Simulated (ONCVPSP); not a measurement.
# Pseudopotential generation for Os: ONCV, PBE

Task: generate the file, and judge it by its errors in other configurations, its logarithmic derivatives, its ghosts and its cutoff.

Method: ONCVPSP 4.0.1.1 (patched build), PBE, scalar-relativistic.

### 1 Starting point

The settings as typed:

- element: osmium (Os, Z = 76)
- type: optimised norm-conserving Vanderbilt (ONCV)
- frozen core: [Kr] 4d10 4f14 5s2
- valence charge: 14
- reference configuration: 5p6 5d6 (charge +2)
- partial waves: s scattering state at 0.15 Ha: rc 1.75 bohr, ncon 3, nbas 6, qcut 3 1/bohr, 2 projectors, debl 1 Ha; 5p: rc 1.65 bohr, ncon 3, nbas 8, qcut 10 1/bohr, 2 projectors, debl 3.6 Ha; 5d: rc 1.65 bohr, ncon 5, nbas 8, qcut 5.2 1/bohr, 2 projectors, debl 1.7 Ha
- local potential: polynomial inside 1.25 bohr (lpopt 4, dvloc0 4 Ha)
- core correction: polynomial model core, fcfact 0.6

An earlier all-electron run gives the scale for the radii.

All-electron outer shells of the reference configuration (PBE, scalar-relativistic, ld1.x):

```json
{"shell": "5p", "level (eV)": "-68.03", "outermost node (bohr)": "0.55", "outermost maximum (bohr)": "1.03"}
{"shell": "5d", "level (eV)": "-22.92", "outermost node (bohr)": "0.60", "outermost maximum (bohr)": "1.34"}
{"shell": "6s", "level (eV)": "-20.80", "outermost node (bohr)": "1.20", "outermost maximum (bohr)": "2.33"}
{"shell": "6p", "level (eV)": "-13.74", "outermost node (bohr)": "1.41", "outermost maximum (bohr)": "2.91"}
```

### 2 Generation

Os.dat

```
# ATOM AND REFERENCE CONFIGURATION
# atsym  z   nc   nv     iexc    psfile
  Os 76.00   11    2        4      upf
#
#   n    l    f
    1    0    2.00
    2    0    2.00
    2    1    6.00
    3    0    2.00
    3    1    6.00
    3    2   10.00
    4    0    2.00
    4    1    6.00
    4    2   10.00
    4    3   14.00
    5    0    2.00
    5    1    6.00
    5    2    6.00
#
# PSEUDOPOTENTIAL AND OPTIMIZATION
# lmax
    2
#
#   l,   rc,      ep,       ncon, nbas, qcut
    0    1.75    0.15    3    6    3.00
    1    1.65    0.00    3    8   10.00
    2    1.65    0.00    5    8    5.20
#
# LOCAL POTENTIAL
# lloc, lpopt,  rc(5),   dvloc0
    4    4    1.25    4.00
#
# VANDERBILT-KLEINMAN-BYLANDER PROJECTORs
# l, nproj, debl
    0    2    1.00
    1    2    3.60
    2    2    1.70
#
# MODEL CORE CHARGE
# icmod, fcfact, rcfact
    1    0.60    0.00
#
# LOG DERIVATIVE ANALYSIS
# epsh1, epsh2, depsh
   -4.00    5.00    0.02
#
# OUTPUT GRID
# rlmax, drl
    6.00    0.01
#
# TEST CONFIGURATIONS
# ncnf
    4
# nvcnf
#   n    l    f
    3
    5    1    6.00
    5    2    6.00
    6    0    2.00
#
    3
    5    1    6.00
    5    2    6.00
    6    0    1.00
#
    2
    5    1    6.00
    5    2    5.00
#
    3
    5    1    6.00
    5    2    6.00
    6    1    2.00
#
```

The run is started by

```
$ oncvpsp.x < Os.dat > Os.out
```

What the program wrote to Os.out (without the consistency checks and plot data):

```text
ONCVPSP  (Optimized Norm-Conservinng Vanderbilt PSeudopotential)
scalar-relativistic version 4.0.1.1, modified

#   n    l    f        energy (Ha)
    1    0    2.00    -2.7157082E+03
    2    0    2.00    -4.7347894E+02
    2    1    6.00    -4.1230965E+02
    3    0    2.00    -1.1066935E+02
    3    1    6.00    -9.2711940E+01
    3    2   10.00    -7.2668372E+01
    4    0    2.00    -2.3852937E+01
    4    1    6.00    -1.7964265E+01
    4    2   10.00    -1.0657510E+01
    4    3   14.00    -2.5400843E+00
    5    0    2.00    -3.9949076E+00
    5    1    6.00    -2.5000632E+00
    5    2    6.00    -8.4242710E-01

Reference configufation results
  iterations    22
  all-electron total energy (Ha)   -1.72528797D+04

Begin loop to  construct optimized pseudo wave functions
and semi-local pseudopoentials for all angular momenta

WARNING wellstate: moderately localized bound state found for n= 6 l=  0
WARNING scattering state with energy  0.05000000
WARNING will be used for the first projector

   Wellstate for l =  0  n =  7
     eigenvalue =   0.0500
     asymptotic potential =   0.5500
     half-point radius =  4.1609

   Wellstate for l =  0  n =  8
     eigenvalue =   1.0500
     asymptotic potential =   1.5500
     half-point radius =  4.4328

Calculating optimized projector #   1

 for l=   0

    Fraction of norm inside rc  0.072480
    Optimizing pswf for qcut=   3.00 a_B^-1,  ecut=   4.50 Ha
    Residual kinetic energy error=  3.01D-03 Ha

    Energy error per electron        Cutoff
         Ha          eV             Ha
         0.01000     0.27211        3.47
         0.00100     0.02721       24.55
         0.00010     0.00272       46.82

Calculating optimized projector #   2

 for l=   0

    Fraction of norm inside rc  0.066320
    Optimizing pswf for qcut=   3.00 a_B^-1,  ecut=   4.50 Ha
    Residual kinetic energy error=  9.74D-03 Ha

    Energy error per electron        Cutoff
         Ha          eV             Ha
         0.01000     0.27211        4.48
         0.00100     0.02721        5.99
         0.00010     0.00272       41.29
         0.00001     0.00027       85.70

   Wellstate for l =  1  n =  7
     eigenvalue =   1.0999
     asymptotic potential =   1.5999
     half-point radius =  3.0961

Calculating optimized projector #   1

 for l=   1

    Fraction of norm inside rc  0.884736
    Optimizing pswf for qcut=  10.01 a_B^-1,  ecut=  50.10 Ha
    Residual kinetic energy error=  2.17D-08 Ha

    Energy error per electron        Cutoff
         Ha          eV             Ha
         0.01000     0.27211       20.86
         0.00100     0.02721       29.08
         0.00010     0.00272       35.35
         0.00001     0.00027       40.25

Calculating optimized projector #   2

 for l=   1

    Fraction of norm inside rc  0.057788
    Optimizing pswf for qcut=  10.01 a_B^-1,  ecut=  50.10 Ha
    Residual kinetic energy error=  1.42D-08 Ha

    Energy error per electron        Cutoff
         Ha          eV             Ha
         0.01000     0.27211        9.93
         0.00100     0.02721       26.69
         0.00010     0.00272       33.94
         0.00001     0.00027       39.51

   Wellstate for l =  2  n =  7
     eigenvalue =   0.8576
     asymptotic potential =   1.3576
     half-point radius =  4.4249

Calculating optimized projector #   1

 for l=   2

    Fraction of norm inside rc  0.544673
    Optimizing pswf for qcut=   5.21 a_B^-1,  ecut=  13.56 Ha
    Residual kinetic energy error=  5.62D-03 Ha

    Energy error per electron        Cutoff
         Ha          eV             Ha
         0.01000     0.27211       12.61
         0.00100     0.02721       17.51
         0.00010     0.00272       51.15
         0.00001     0.00027       67.96

Calculating optimized projector #   2

 for l=   2

    Fraction of norm inside rc  0.068949
    Optimizing pswf for qcut=   5.21 a_B^-1,  ecut=  13.56 Ha
    Residual kinetic energy error=  3.28D-03 Ha

    Energy error per electron        Cutoff
         Ha          eV             Ha
         0.01000     0.27211       11.53
         0.00100     0.02721       15.39
         0.00010     0.00272       26.33
         0.00001     0.00027       50.37

Construct Vanderbilt / Kleinmman-Bylander projectors

B matrix Hermiticity error, ll=   0
   1   2    4.0967E-05

  Orthonormal projector coefficients  1.4303E+01  4.1542E+00

B matrix Hermiticity error, ll=   1
   1   2   -4.5346E-04

  Orthonormal projector coefficients  3.9244E+00 -1.3396E+00

B matrix Hermiticity error, ll=   2
   1   2   -1.5694E-04

  Orthonormal projector coefficients  1.4429E+00  2.2420E-01

Model core correction analysis
  based on d2Exc/dn_idn_j

d2excae - all-electron derivatives

   -2.413416D-02   -1.366328D-02
   -1.435474D-02   -1.059170D-02

d2excps - pseudofunction derivatives with no core correction

   -3.588781D-02   -1.782931D-02
   -1.868154D-02   -1.251651D-02

rms 2nd derivative error    6.669523E-03

Polynomial model core charge

d2excps - pseudofunction derivatives with core correction

   -2.333387D-02   -1.375591D-02
   -1.444702D-02   -1.075919D-02

rms 2nd derivative error    4.140055E-04

Pseudoatom total energy  -64.305200

Diagnostic tests using Vanderbilt-Kleinman-Bylander pseudopotentials
  1 or more projectors used as specified by nproj input data

   l    rcore       rmatch      e in        delta e   norm test  slope test

   0   1.7592928   1.8127088   0.0500000  -0.0006628   1.0001396   1.0001396
run_diag: lschvkbbe ERROR   2   1   0  60  1.04999999E+00  8.94999995E-01
   0   1.7592928   1.8127088   1.0500000  -0.1550000   0.1172442   0.1499028

   1   1.6571367   1.7074509  -2.5000632  -0.0000267   1.0003347   1.0003336
   1   1.6571367   1.7074509   1.0999368  -0.0000712   0.9999201   0.9999201

   2   1.6571367   1.7074509  -0.8424271   0.0000038   1.0000942   1.0001179
   2   1.6571367   1.7074509   0.8575729   0.0000138   1.0003237   1.0003237

 Testing for bound ghosts
   n   l    E NL Schr. Eq   E Basis Diag.   E Cutoff

       0                       -2.079168     40.06  WARNING - GHOST(-)
   1   0       -0.762703       -0.748734     40.06

   2   1       -2.500090       -2.500085    110.69

   3   2       -0.842423       -0.840175    125.29

 Testing for highly-localized positive-energy ghosts
       l    <radius>/rc     E Basis Diag.   E Cutoff

       0        0.676065        9.938638     40.06  WARNING - GHOST(+)

       0        0.701370       31.034386     40.06  WARNING - GHOST(+)

Test configuration 0

   n   l     f        eae           eps        diff
   1   0  2.0000-2715.70820885
   2   0  2.0000 -473.47894437
   2   1  6.0000 -412.30964734
   3   0  2.0000 -110.66934890
   3   1  6.0000  -92.71194032
   3   2 10.0000  -72.66837248
   4   0  2.0000  -23.85293710
   4   1  6.0000  -17.96426499
   4   2 10.0000  -10.65750964
   4   3 14.0000   -2.54008427
   5   0  2.0000   -3.99490762
   5   1  6.0000   -2.50006319   -2.50008987   -2.67D-05
   5   2  6.0000   -0.84242710   -0.84242330    3.81D-06

    Total energies and differences
      AE_ref= -1.72528797D+04  AE_tst= -1.72528797D+04  dif=  0.00D+00
      PS_ref= -6.43051998D+01  PS_tst= -6.43051998D+01  dif= -8.53D-14
      PSP excitation error=  8.53D-14

Test configuration 1

   n   l     f        eae           eps        diff
   1   0  2.0000-2715.07338289
   2   0  2.0000 -472.84936549
   2   1  6.0000 -411.67992553
   3   0  2.0000 -110.03926245
   3   1  6.0000  -92.08184394
   3   2 10.0000  -72.03862519
   4   0  2.0000  -23.22249729
   4   1  6.0000  -17.33391857
   4   2 10.0000  -10.02745036
   4   3 14.0000   -1.91018119
   5   0  2.0000   -3.36448080
   5   1  6.0000   -1.86832863   -1.87082845   -2.50D-03
   5   2  6.0000   -0.22987448   -0.23019982   -3.25D-04
   6   0  2.0000   -0.22589415   -0.22381051    2.08D-03

    Total energies and differences
      AE_ref= -1.72528797D+04  AE_tst= -1.72538533D+04  dif= -9.74D-01
      PS_ref= -6.43051998D+01  PS_tst= -6.52749706D+01  dif= -9.70D-01
      PSP excitation error= -3.80D-03

Test configuration 2

   n   l     f        eae           eps        diff
   1   0  2.0000-2715.37036965
   2   0  2.0000 -473.14411200
   2   1  6.0000 -411.97472877
   3   0  2.0000 -110.33436812
   3   1  6.0000  -92.37695357
   3   2 10.0000  -72.33356469
   4   0  2.0000  -23.51781572
   4   1  6.0000  -17.62919982
   4   2 10.0000  -10.32261326
   4   3 14.0000   -2.20533468
   5   0  2.0000   -3.66027807
   5   1  6.0000   -2.16520566   -2.16647610   -1.27D-03
   5   2  6.0000   -0.51959560   -0.51954754    4.81D-05
   6   0  1.0000   -0.48294298   -0.48075326    2.19D-03

    Total energies and differences
      AE_ref= -1.72528797D+04  AE_tst= -1.72535014D+04  dif= -6.22D-01
      PS_ref= -6.43051998D+01  PS_tst= -6.49250798D+01  dif= -6.20D-01
      PSP excitation error= -1.73D-03

Test configuration 3

   n   l     f        eae           eps        diff
   1   0  2.0000-2716.21560750
   2   0  2.0000 -473.98818263
   2   1  6.0000 -412.81890238
   3   0  2.0000 -111.17600786
   3   1  6.0000  -93.21860051
   3   2 10.0000  -73.17551167
   4   0  2.0000  -24.35850478
   4   1  6.0000  -18.46982775
   4   2 10.0000  -11.16310435
   4   3 14.0000   -3.04472012
   5   0  2.0000   -4.49186805
   5   1  6.0000   -2.98701657   -2.98901372   -2.00D-03
   5   2  5.0000   -1.28566109   -1.28662387   -9.63D-04

    Total energies and differences
      AE_ref= -1.72528797D+04  AE_tst= -1.72518196D+04  dif=  1.06D+00
      PS_ref= -6.43051998D+01  PS_tst= -6.32445094D+01  dif=  1.06D+00
      PSP excitation error= -5.86D-04

Test configuration 4

   n   l     f        eae           eps        diff
   1   0  2.0000-2715.19841331
   2   0  2.0000 -472.97207413
   2   1  6.0000 -411.80258675
   3   0  2.0000 -110.16273606
   3   1  6.0000  -92.20530669
   3   2 10.0000  -72.16189359
   4   0  2.0000  -23.34636129
   4   1  6.0000  -17.45771934
   4   2 10.0000  -10.15109025
   4   3 14.0000   -2.03381224
   5   0  2.0000   -3.48893555
   5   1  6.0000   -1.99325774   -1.99297743    2.80D-04
   5   2  6.0000   -0.34326685   -0.34325494    1.19D-05
   6   1  2.0000   -0.10302880   -0.10304037   -1.16D-05

    Total energies and differences
      AE_ref= -1.72528797D+04  AE_tst= -1.72534691D+04  dif= -5.89D-01
      PS_ref= -6.43051998D+01  PS_tst= -6.48949116D+01  dif= -5.90D-01
      PSP excitation error=  3.45D-04
```

It took 5 s on 1 thread of Neoverse-V1, shared host.

The projector energies used in the s channel were 0.050, 1.050 Ha; the program set a typed value aside.

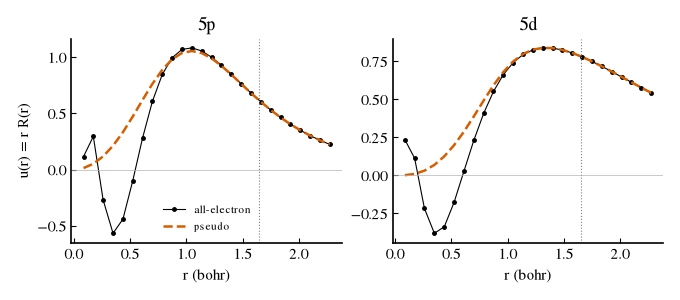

All-electron and pseudo partial waves (5p, 5d), with the matching radii dotted. The curves join 26 sampled radii, too few to resolve the innermost nodes.

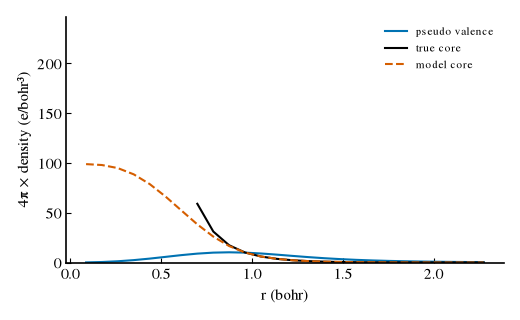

Valence density, true core and model core. The true core is left out near the nucleus, where the program caps it.

### 3 Transferability, from the output's test configurations

Excitation and ionisation energies from 5p6 5d6, with the error of the potential.

```tsv
valence configuration	charge	ΔE all-electron (eV)	error AE − PS (meV)
5p6 5d6 6s2	0	-26.492	-103
5p6 5d6 6s1	+1	-16.915	-47
5p6 5d5	+3	28.847	-16
5p6 5d6 6p2	0	-16.037	+9.4
```

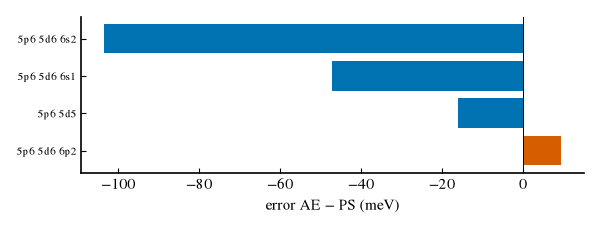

Error of the potential in each test configuration.

### 4 Does it scatter like the atom?

Taken from the files of the generation run. The phase is arctan(r·R′/R) of the radial function R, unwrapped, with energies in Ha. A pole is an energy at which the radial function vanishes at the test radius. The pseudo phase is shifted by a multiple of π to meet the all-electron one at the reference energy. Levels narrower than the energy grid can be missing from the poles. The last column is the largest difference on the grid between −0.5 and +0.5 Ha.

| channel | radius (bohr) | reference (Ha) | poles AE | poles PS | window around the reference with phases within 0.05 rad (Ha) | largest difference near zero (rad) |
| --- | --- | --- | --- | --- | --- | --- |
| s | 1.78 | 0.05 | -3.75, 4.51 | -2.00, 4.83 | above -1.4 | 0.001 |
| p | 1.68 | -2.50 | -1.74 | -1.75 | the whole range | 0.000 |
| d | 1.68 | -0.84 | 0.87 | 0.87 | the whole range | 0.000 |

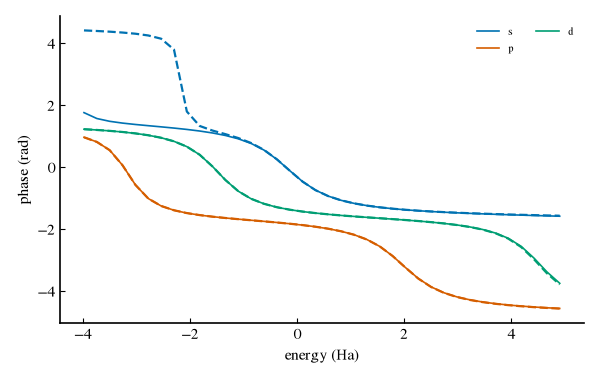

Phases by channel: all-electron solid, pseudo dashed.

### 5 Convergence and ghost test

Read off the output, the cutoffs (Ha) at which the residual kinetic energy of the hardest occupied pseudo-wave falls to 1 and 0.1 mHa per electron: 29 Ha and 51 Ha.

The program's own ghost test: GHOST(-) flagged for s at -56.6 eV; GHOST(+) flagged for s at 270.4 eV, s at 844.5 eV.

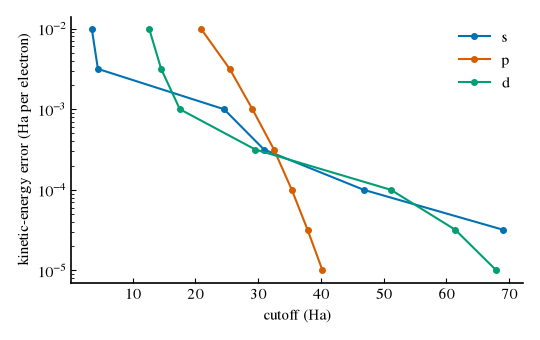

Convergence profile of the first projector's wave in each channel.

### 6 Results

| quantity | value |
| --- | --- |
| cutoffs for 1 and 0.1 mHa per electron, occupied waves | 29 Ha and 51 Ha |
| bound ghosts | s at -56.58 eV |
| GHOST(+) flags | s at 270 eV, s at 844 eV |
| largest test error (AE − PS) | -103 meV, for 5p6 5d6 6s2 |
| largest phase difference near zero energy, channels read | 0.001 rad |
| rms error of d²Exc/dn², without and with the model core | 6.67 and 0.41 mHa |
| projector energies reset by the program | s: 0.050, 1.050 Ha |

In words: It has a bound ghost (s), a state that the atom doesn't have, and that rules the file out. The worst unpolarised test, 5p6 5d6 6s2, is off by 103 meV on 26.5 eV; by total energies transferability rates as poor. By its cutoff, 29 Ha for the looser tolerance, it is of middling hardness. At the looser tolerance the 5p wave is the slowest; 5d needs 18 Ha. Near zero energy the phases of the channels with partial waves agree within 0.001 rad. The program also flags highly localised states, GHOST(+) (s). Note that the frozen 4f shell (-69 eV) lies hardly deeper, if at all, than the valence 5p shell (-68 eV).
